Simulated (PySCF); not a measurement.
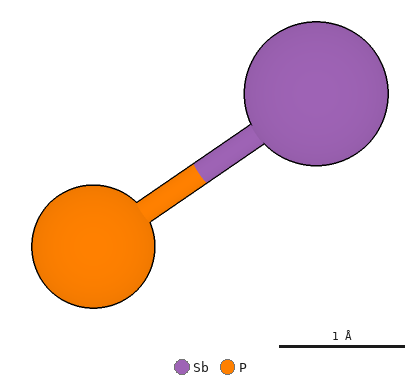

A diatomic species, drawn at its CCSD/jorge-DZP-DKH bond length. The species is neutral and a spin singlet. Program: PySCF 2.14.0; spin-free X2C-1e, Gaussian nucleus.

Give the equilibrium distance, the harmonic wavenumber and the dissociation energy to ground-configuration atoms with B2PLYP/jorge-DZP-DKH; CCSD/jorge-DZP-DKH; M06-2X/jorge-DZP-DKH; PBE0/jorge-DZP-DKH; PBEsol/jorge-DZP-DKH; SCS-MP2/jorge-DZP-DKH.

The species is SbP.

```csv
level,r_e (Å),ω_e (cm⁻¹),D_e (eV)
B2PLYP/jorge-DZP-DKH,2.190,500,3.79
CCSD/jorge-DZP-DKH,2.178,527,2.76
M06-2X/jorge-DZP-DKH,2.148,567,3.50
PBE0/jorge-DZP-DKH,2.157,551,3.59
PBEsol/jorge-DZP-DKH,2.174,525,4.41
SCS-MP2/jorge-DZP-DKH,2.207,475,3.16
```

The run warned: spin symmetry breaks on the stretched side.
